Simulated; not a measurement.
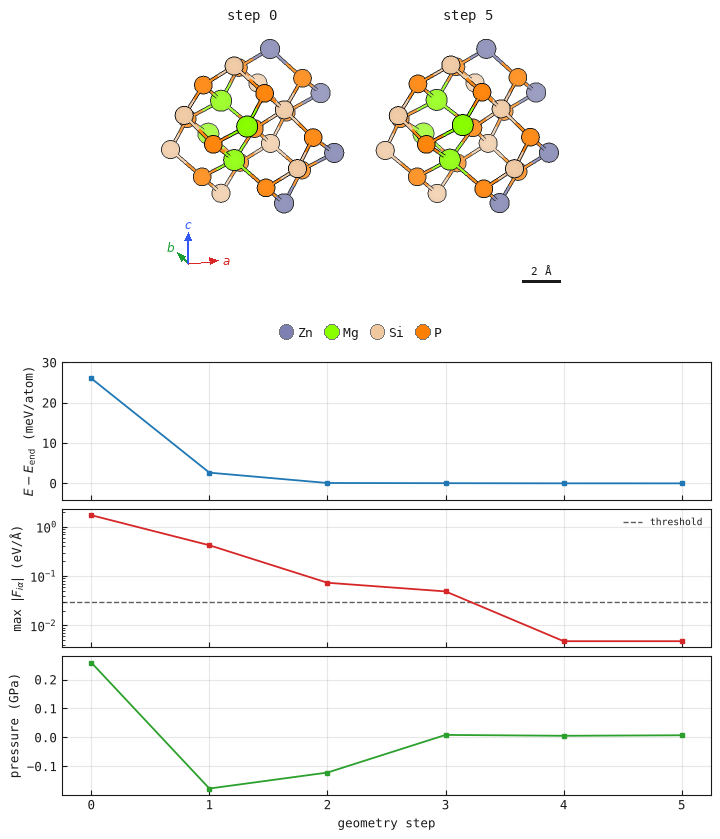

First and last geometry of a relaxation of crystalline Zn10Mg6Si16P32 (a generated structure, set up in P1), with the history of the run. The picture is a ball-and-stick view of the atoms within 5.0 Å of the atom that moves most (axes of the cell of the calculation), seen slightly off an axis.

These are results of DFT, PBEsol, PAW, plane waves, not measurements. Settings: plane-wave cutoff 420 eV; k-point mesh 1 × 1 × 1; mesh shifted by (0.25, 0.25, 0.25); no spin polarisation; cell relaxed at fixed alpha, beta, gamma; force threshold 0.03 eV/Å; at most 80 steps.

Q: What do the curves and the structures tell?

A: It converged. The largest move relative to the cell is that of a P atom, 0.16 Å roughly along [3 −1 1]. Largest moves by element: P 0.16 Å, Si 0.12 Å, Zn 0.07 Å, Mg 0.05 Å. The drawn cell changes at constant volume: a 10.994 → 10.957 Å (−0.3 %), b 10.994 → 10.931 Å (−0.6 %), c 10.307 → 10.396 Å (+0.9 %). Some distances before and after: Mg–P 2.356 → 2.488 Å, Mg–P 2.379 → 2.496 Å, Mg–P 2.403 → 2.498 Å, P–Si 2.339 → 2.254 Å. Bond angles that change, for instance: Mg–P–Mg 103.3° → 97.9°, P–Mg–P 107.6° → 102.9°, P–Mg–P 106.7° → 102.9°. The space group stays P1 (No. 1). The energy falls by 26.1 meV per atom in 5 geometry steps. The largest force component goes from 1.7 to 0.0048 eV/Å. The pressure goes from 0.26 to 0.01 GPa.

Run time: the run behind this (64 atoms in its input) took 11 s (wall time) on one NVIDIA GB300 GPU, with 8 threads of Arm Neoverse V2. Command: `dft run in.yaml --threads 8 --pin off --max-ram 118750MiB --runs-dir r --events-out ev --progress --plain --backend cuda --devices 0,`. The host was shared with other jobs. The program was a development build.
